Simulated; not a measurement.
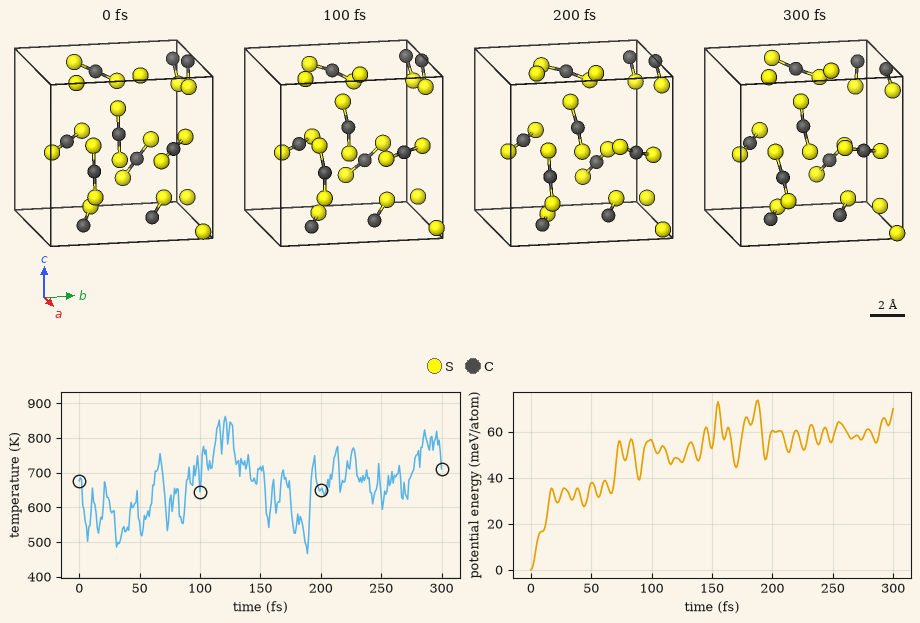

A Born-Oppenheimer molecular dynamics run of a periodic cell with 10 CS2 at 1.264 g/cm³, 300 fs long. Frames and the history of the run. Style: ball-and-stick. Shown: the simulation cell, slightly off an axis.

These are results of an electronic-structure code, DFT PBE-D3(BJ), scalar-relativistic, plane waves, PAW, not measurements. Settings: plane-wave cutoff 420 eV; k-point mesh 1 × 1 × 1; Fermi-Dirac smearing 0.02 eV; low-accuracy preset; Langevin thermostat (NVT); set temperature 700 K; time step 1 fs; friction 0.02 per fs.

Q: What happens in this trajectory?

A: Root-mean-square distances from the starting positions over the second half, with the common drift of all atoms taken out: S 0.70 Å, C 0.47 Å. The heavy atoms stay within a fraction of a molecule's size of their starting places; so short a run doesn't tell a liquid from a solid. Over the second half the temperature averages 675 K (spread ±72 K). The potential energy in the second half lies on average 59.3 meV per atom above the first frame.

Limits of the set-up: the program's low-accuracy preset was used.

Cost: 9.4 min on 2 threads of Intel(R) Xeon(R) 6975P-C (Granite Rapids), on a shared host, peak memory 0.84 GiB.
